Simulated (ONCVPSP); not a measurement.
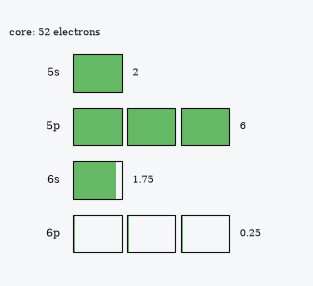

Figure 1. The valence shells of the reference configuration: a box for each of the 2l + 1 orbitals, shaded by the share of the shell that is filled, with the electron count at the right.

Pseudopotential generation for Sm

- system: samarium (Sm, Z = 62), core [Kr] 4d10 4f6, reference valence 5s2 5p6 6s1.75 6p0.25, valence charge 10.
- method: ONCV potential, PBE, scalar-relativistic, made with ONCVPSP 4.0.1

## Input file
```
# ATOM AND REFERENCE CONFIGURATION
# atsym  z   nc   nv     iexc    psfile
  Sm 62.00   10    4        4      upf
#
#   n    l    f
    1    0    2.00
    2    0    2.00
    2    1    6.00
    3    0    2.00
    3    1    6.00
    3    2   10.00
    4    0    2.00
    4    1    6.00
    4    2   10.00
    4    3    6.00
    5    0    2.00
    5    1    6.00
    6    0    1.75
    6    1    0.25
#
# PSEUDOPOTENTIAL AND OPTIMIZATION
# lmax
    2
#
#   l,   rc,      ep,       ncon, nbas, qcut
    0    2.35    0.00    4    8    5.60
    1    3.10    0.00    3    6    4.70
    2    3.20    0.41    4    8    3.50
#
# LOCAL POTENTIAL
# lloc, lpopt,  rc(5),   dvloc0
    4    5    2.00    3.00
#
# VANDERBILT-KLEINMAN-BYLANDER PROJECTORs
# l, nproj, debl
    0    2    1.70
    1    3    0.50
    2    2    3.40
#
# MODEL CORE CHARGE
# icmod, fcfact, rcfact
    3    5.00    1.30
#
# LOG DERIVATIVE ANALYSIS
# epsh1, epsh2, depsh
   -3.00    5.00    0.02
#
# OUTPUT GRID
# rlmax, drl
    6.00    0.01
#
# TEST CONFIGURATIONS
# ncnf
    4
# nvcnf
#   n    l    f
    4
    5    0    2.00
    5    1    6.00
    6    0    2.00
    6    1    0.00
#
    4
    5    0    2.00
    5    1    6.00
    6    0    1.00
    6    1    0.00
#
    4
    5    0    2.00
    5    1    6.00
    6    0    0.00
    6    1    0.00
#
    5
    5    0    2.00
    5    1    6.00
    6    0    0.00
    6    1    0.00
    5    2    1.00
#
```

Run as:
```bash
oncvpsp.x < Sm.dat > Sm.out
```

## Output (extracts)
```
ONCVPSP  (Optimized Norm-Conservinng Vanderbilt PSeudopotential)
scalar-relativistic version 4.0.1

#   n    l    f        energy (Ha)
    1    0    2.00    -1.7154798E+03
    2    0    2.00    -2.8033448E+02
    2    1    6.00    -2.5005385E+02
    3    0    2.00    -6.1429385E+01
    3    1    6.00    -5.1964977E+01
    3    2   10.00    -3.9158818E+01
    4    0    2.00    -1.2215898E+01
    4    1    6.00    -9.1063370E+00
    4    2   10.00    -4.7453243E+00
    4    3    6.00    -1.0291342E-01
    5    0    2.00    -1.6026993E+00
    5    1    6.00    -8.6618716E-01
    6    0    1.75    -1.3867970E-01
    6    1    0.25    -5.0202111E-02

Reference configufation results
  iterations    39
  all-electron total energy (Ha)   -1.04271909D+04

Begin loop to  construct optimized pseudo wave functions
and semi-local pseudopoentials for all angular momenta

Calculating optimized projector #   1

 for l=   0

    Fraction of norm inside rc  0.961340
    Optimizing pswf for qcut=   5.59 a_B^-1,  ecut=  15.64 Ha
    Residual kinetic energy error=  4.55D-07 Ha

    Energy error per electron        Cutoff
         Ha          eV             Ha
         0.01000     0.27211        6.97
         0.00100     0.02721        9.99
         0.00010     0.00272       12.06
         0.00001     0.00027       13.59

Calculating optimized projector #   2

 for l=   0

    Fraction of norm inside rc  0.065119
    Optimizing pswf for qcut=   5.59 a_B^-1,  ecut=  15.64 Ha
    Residual kinetic energy error=  8.43D-07 Ha

    Energy error per electron        Cutoff
         Ha          eV             Ha
         0.01000     0.27211        3.00
         0.00100     0.02721        8.83
         0.00010     0.00272       11.60
         0.00001     0.00027       13.61

   Wellstate for l =  1  n =  7
     eigenvalue =   0.4498
     asymptotic potential =   0.9498
     half-point radius =  7.2874

Calculating optimized projector #   1

 for l=   1

    Fraction of norm inside rc  0.977470
    Optimizing pswf for qcut=   4.71 a_B^-1,  ecut=  11.07 Ha
    Residual kinetic energy error=  3.37D-08 Ha

    Energy error per electron        Cutoff
         Ha          eV             Ha
         0.01000     0.27211        4.85
         0.00100     0.02721        6.40
         0.00010     0.00272        7.76
         0.00001     0.00027        8.79

Calculating optimized projector #   2

 for l=   1

    Fraction of norm inside rc  0.057023
    Optimizing pswf for qcut=   4.71 a_B^-1,  ecut=  11.07 Ha
    Residual kinetic energy error=  2.20D-09 Ha

    Energy error per electron        Cutoff
         Ha          eV             Ha
         0.01000     0.27211        2.98
         0.00100     0.02721        4.80
         0.00010     0.00272        6.29
         0.00001     0.00027        7.51

Calculating optimized projector #   3

 for l=   1

    Fraction of norm inside rc  0.191613
    Optimizing pswf for qcut=   4.71 a_B^-1,  ecut=  11.07 Ha
    Residual kinetic energy error=  9.29D-08 Ha

    Energy error per electron        Cutoff
         Ha          eV             Ha
         0.01000     0.27211        4.14
         0.00100     0.02721        5.73
         0.00010     0.00272        6.95
         0.00001     0.00027        8.11

WARNING wellstate: localized bound state found for n= 5 l= 2
WARNING this state with energy -0.07109189
WARNING will be used for the first projector

   Wellstate for l =  2  n =  9
     eigenvalue =   3.3289
     asymptotic potential =   3.8289
     half-point radius =  5.5574

Calculating optimized projector #   1

 for l=   2

    Fraction of norm inside rc  0.571636
    Optimizing pswf for qcut=   3.49 a_B^-1,  ecut=   6.11 Ha
    Residual kinetic energy error=  2.13D-04 Ha

    Energy error per electron        Cutoff
         Ha          eV             Ha
         0.01000     0.27211        3.94
         0.00100     0.02721        5.26
         0.00010     0.00272        8.48
         0.00001     0.00027       21.78

Calculating optimized projector #   2

 for l=   2

    Fraction of norm inside rc  0.164571
    Optimizing pswf for qcut=   3.49 a_B^-1,  ecut=   6.11 Ha
    Residual kinetic energy error=  3.71D-02 Ha

    Energy error per electron        Cutoff
         Ha          eV             Ha
         0.01000     0.27211        7.43
         0.00100     0.02721       25.19
         0.00010     0.00272       30.33
         0.00001     0.00027       38.33

Construct Vanderbilt / Kleinmman-Bylander projectors

B matrix Hermiticity error, ll=   0
   1   2    1.0456E-04

  Orthonormal projector coefficients  3.3068E+00 -9.1490E-01

B matrix Hermiticity error, ll=   1
   1   2    3.2720E-05
   1   3   -8.8575E-05
   2   3    9.2692E-06

  Orthonormal projector coefficients -9.1658E-01  4.9156E-01  1.3729E-01

B matrix Hermiticity error, ll=   2
   1   2   -9.4620E-05

  Orthonormal projector coefficients -1.5825E+00 -4.9701E-01

Model core correction analysis
  based on d2Exc/dn_idn_j

d2excae - all-electron derivatives

   -2.569027D-02   -2.239627D-02   -1.544032D-03   -7.393490D-04
   -2.239622D-02   -2.279397D-02   -2.732963D-03   -8.139115D-04
   -1.543502D-03   -2.731854D-03   -2.627797D-02   -2.063047D-02
   -7.392806D-04   -8.134393D-04   -2.061615D-02   -2.746785D-02

d2excps - pseudofunction derivatives with no core correction

   -3.918985D-02   -3.005637D-02   -2.628799D-03   -1.119331D-03
   -3.005737D-02   -2.831073D-02   -3.477220D-03   -1.052604D-03
   -2.628511D-03   -3.475937D-03   -2.742983D-02   -2.113228D-02
   -1.119357D-03   -1.052140D-03   -2.111602D-02   -2.790187D-02

rms 2nd derivative error    4.582064E-03

rmatch, rhocmatch    1.1928    3.9100

Teter function model core charge with specified parameters

d2excps - pseudofunction derivatives with core correction

   -2.565791D-02   -2.273846D-02   -1.662375D-03   -7.288600D-04
   -2.273829D-02   -2.355890D-02   -2.983789D-03   -8.080700D-04
   -1.661666D-03   -2.982473D-03   -2.733857D-02   -2.110246D-02
   -7.287767D-04   -8.075843D-04   -2.108621D-02   -2.788776D-02

rms 2nd derivative error    4.122489E-04

Pseudoatom total energy  -30.672167

Diagnostic tests using Vanderbilt-Kleinman-Bylander pseudopotentials
  1 or more projectors used as specified by nproj input data

   l    rcore       rmatch      e in        delta e   norm test  slope test

   0   2.3590098   2.4306345  -1.6026993   0.0000008   1.0001359   1.0001286
   0   2.3590098   2.4306345  -0.1386797   0.0000009   1.0000181   1.0000149

   1   3.1062533   3.2005658  -0.8661872   0.0000001   1.0000842   1.0000802
   1   3.1062533   3.2005658  -0.0502021   0.0000005   1.0000150   1.0000077
   1   3.1062533   3.2005658   0.4497979   0.0000045   1.0000836   1.0000836

   2   3.2005658   3.2977420  -0.0710919   0.0000000   0.9999961   0.9999953
   2   3.2005658   3.2977420   3.3289081   0.0000319   1.0000347   1.0000347

 Testing for bound ghosts
   n   l    E NL Schr. Eq   E Basis Diag.   E Cutoff

   1   0       -1.602698       -1.602698     47.58
   2   0       -0.138679       -0.114977     47.58

   2   1       -0.866187       -0.866159     23.33
   3   1       -0.050202       -0.033148     23.33

   3   2       -0.071092       -0.069603     33.59

 Testing for highly-localized positive-energy ghosts
       l    <radius>/rc     E Basis Diag.   E Cutoff

Test configuration 0

   n   l     f        eae           eps        diff
   1   0  2.0000-1715.47977459
   2   0  2.0000 -280.33447827
   2   1  6.0000 -250.05384806
   3   0  2.0000  -61.42938520
   3   1  6.0000  -51.96497719
   3   2 10.0000  -39.15881810
   4   0  2.0000  -12.21589764
   4   1  6.0000   -9.10633702
   4   2 10.0000   -4.74532431
   4   3  6.0000   -0.10291342
   5   0  2.0000   -1.60269930   -1.60269850    8.04D-07
   5   1  6.0000   -0.86618716   -0.86618704    1.24D-07
   6   0  1.7500   -0.13867970   -0.13867879    9.19D-07
   6   1  0.2500   -0.05020211   -0.05020159    5.18D-07

    Total energies and differences
      AE_ref= -1.04271909D+04  AE_tst= -1.04271909D+04  dif=  0.00D+00
      PS_ref= -3.06721672D+01  PS_tst= -3.06721672D+01  dif= -2.91D-13
      PSP excitation error=  2.91D-13

Test configuration 1

   n   l     f        eae           eps        diff
   1   0  2.0000-1715.46762353
   2   0  2.0000 -280.32244389
   2   1  6.0000 -250.04180156
   3   0  2.0000  -61.41751863
   3   1  6.0000  -51.95310750
   3   2 10.0000  -39.14693041
   4   0  2.0000  -12.20393379
   4   1  6.0000   -9.09434452
   4   2 10.0000   -4.73328547
   4   3  6.0000   -0.09079766
   5   0  2.0000   -1.59012970   -1.58904764    1.08D-03
   5   1  6.0000   -0.85372802   -0.85288047    8.48D-04
   6   0  2.0000   -0.13165857   -0.13154909    1.09D-04

    Total energies and differences
      AE_ref= -1.04271909D+04  AE_tst= -1.04272129D+04  dif= -2.20D-02
      PS_ref= -3.06721672D+01  PS_tst= -3.06941246D+01  dif= -2.20D-02
      PSP excitation error= -8.28D-05

Test configuration 2

   n   l     f        eae           eps        diff
   1   0  2.0000-1715.69265027
   2   0  2.0000 -280.54641740
   2   1  6.0000 -250.26591264
   3   0  2.0000  -61.64014715
   3   1  6.0000  -52.17576397
   3   2 10.0000  -39.36971079
   4   0  2.0000  -12.42706189
   4   1  6.0000   -9.31766422
   4   2 10.0000   -4.95690466
   4   3  6.0000   -0.31476968
   5   0  2.0000   -1.81649468   -1.82259048   -6.10D-03
   5   1  6.0000   -1.07952524   -1.08443859   -4.91D-03
   6   0  1.0000   -0.30941415   -0.30985886   -4.45D-04

    Total energies and differences
      AE_ref= -1.04271909D+04  AE_tst= -1.04269940D+04  dif=  1.97D-01
      PS_ref= -3.06721672D+01  PS_tst= -3.04753207D+01  dif=  1.97D-01
      PSP excitation error=  7.69D-05

Test configuration 3

   n   l     f        eae           eps        diff
   1   0  2.0000-1715.95786761
   2   0  2.0000 -280.80988781
   2   1  6.0000 -250.52957424
   3   0  2.0000  -61.90160557
   3   1  6.0000  -52.43726111
   3   2 10.0000  -39.63139218
   4   0  2.0000  -12.68914966
   4   1  6.0000   -9.58000331
   4   2 10.0000   -5.21961853
   4   3  6.0000   -0.57733945
   5   0  2.0000   -2.08170370   -2.09727738   -1.56D-02
   5   1  6.0000   -1.34253373   -1.35480677   -1.23D-02

    Total energies and differences
      AE_ref= -1.04271909D+04  AE_tst= -1.04265864D+04  dif=  6.04D-01
      PS_ref= -3.06721672D+01  PS_tst= -3.00670820D+01  dif=  6.05D-01
      PSP excitation error= -6.12D-04

Test configuration 4

   n   l     f        eae           eps        diff
   1   0  2.0000-1715.63189813
   2   0  2.0000 -280.48331720
   2   1  6.0000 -250.20281633
   3   0  2.0000  -61.57915830
   3   1  6.0000  -52.11474635
   3   2 10.0000  -39.30829998
   4   0  2.0000  -12.36522126
   4   1  6.0000   -9.25542402
   4   2 10.0000   -4.89380722
   4   3  6.0000   -0.25109516
   5   0  2.0000   -1.74910600   -1.75135077   -2.24D-03
   5   1  6.0000   -1.01626841   -1.01718734   -9.19D-04
   5   2  1.0000   -0.22192572   -0.22151064    4.15D-04

    Total energies and differences
      AE_ref= -1.04271909D+04  AE_tst= -1.04269424D+04  dif=  2.48D-01
      PS_ref= -3.06721672D+01  PS_tst= -3.04250106D+01  dif=  2.47D-01
      PSP excitation error=  1.34D-03
```

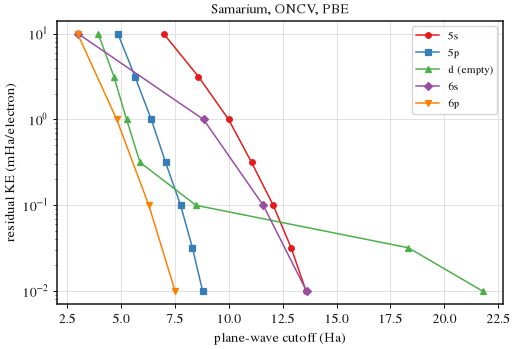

Figure 2. Residual kinetic energy of the pseudo-waves (the first of each channel, and further valence shells) beyond the plane-wave cutoff, as the generator prints it.

- Cutoffs for the occupied states: 10.0 Ha for 1 mHa and 12 Ha for 0.1 mHa per electron. The first is set by 5s.
- Cutoffs for 1 mHa per electron: 5s: 10.0 Ha; 6s: 8.8 Ha; 5p: 6.4 Ha; d (empty): 5.3 Ha; 6p: 4.8 Ha.

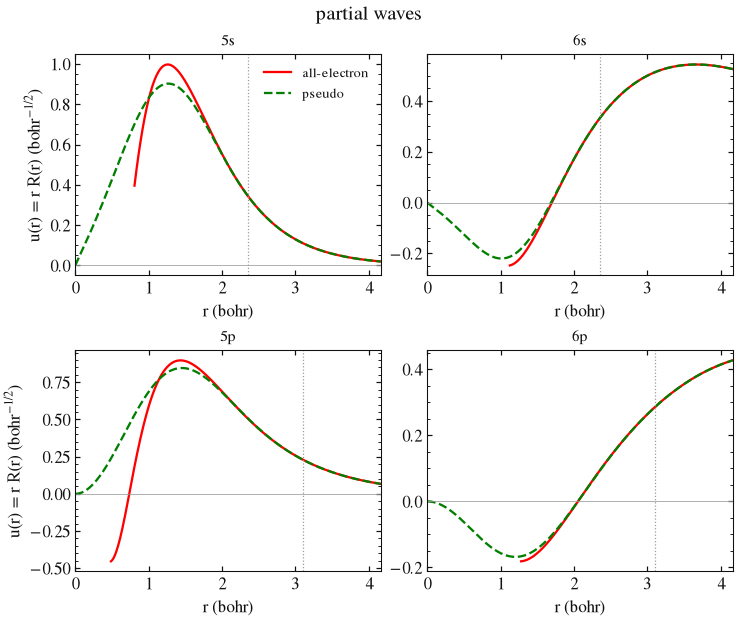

Figure 3. Partial waves u(r) = r R(r), all-electron (solid) and pseudo (dashed). Dotted lines mark the matching radii. The innermost oscillations of some all-electron curves aren't drawn. Pseudo-waves: 5s has no node; 6s has a node at about 1.7 bohr; 5p has no node; 6p has a node at about 2.1 bohr. A node in 6s and 6p is expected, since a lower shell of the same l is also in the valence and the two must stay orthogonal.

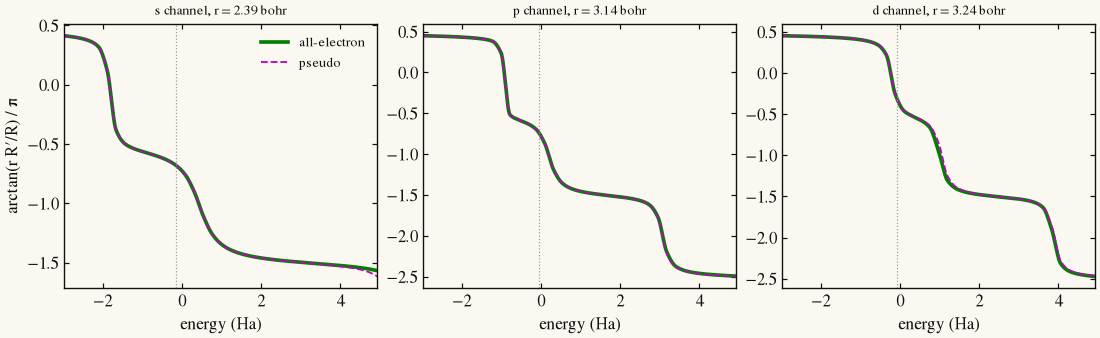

Figure 4. Unwrapped phase arctan(r R′/R) in units of π against energy, all-electron (solid) and pseudo (dashed); the pseudo phase is matched to the all-electron one at the reference energy. Here R(r) is the radial function. A near-vertical step is a level narrower than the spacing of the points behind the curves. The dotted line marks the reference energy of the channel. Not drawn: f: not judged.

- Range over which the phases agree within 0.05 rad: s: up to about 4.5 Ha; p: up to about 3.0 Ha; d: up to about 0.7 Ha.
- Ghost states: the plot shows none: the two phases stay within 0.33 rad of each other in all channels drawn. The separate test gives: no bound ghost flagged; no localised positive-energy state flagged.

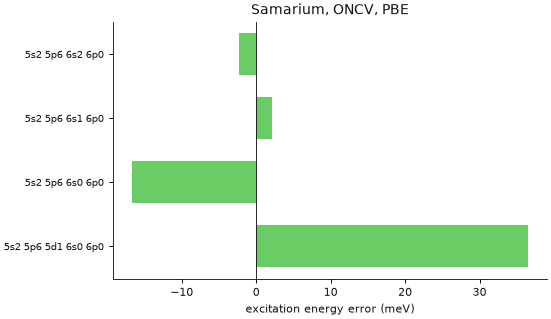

Figure 5. Errors, all-electron minus pseudo, of the energies of valence configurations relative to the unpolarised reference 5s2 5p6 6s1.75 6p0.25.

- Worst configuration: 5s2 5p6 5d1 6s0 6p0 (charge +1): the error is +36 meV on an all-electron energy of +6.76 eV relative to the reference, or 0.54 %.
- Errors in meV: 5s2 5p6 6s2 6p0: -2.3; 5s2 5p6 6s1 6p0: +2.1; 5s2 5p6 6s0 6p0: -17; 5s2 5p6 5d1 6s0 6p0: +36.
- Configurations within 10 meV and within 50 meV: 2 and 4 of 4.

## Key numbers

- outcome: generated
- cutoffs needed: 10.0 Ha and 12 Ha (the cutoffs at which the residual kinetic energy of the hardest occupied pseudo-wave falls to 1 and 0.1 mHa per electron)
- ghost test: no bound ghost flagged; no localised positive-energy state flagged
- largest excitation error: +36 meV (all-electron minus pseudo) for 5s2 5p6 5d1 6s0 6p0, out of 4 test configurations
- rms error of d²Exc/dni dnj: 4.58 mHa without and 0.41 mHa with the model core
- range over which the phases arctan(r R′/R) at the test radius agree within 0.05 rad (a looser test near the poles than one of phase shifts): s: up to about 4.5 Ha; p: up to about 3.0 Ha; d: up to about 0.7 Ha; f: not judged, local potential alone
- hardware: 1 CPU thread, shared host
- wall time: 9.7 s

## Notes

Warnings of the program, in the generation or the tests: wellstate: localized bound state found for n= 5 l= 2. The open f shell is frozen into the core, so the potential fits one valence alone and carries no f magnetism.
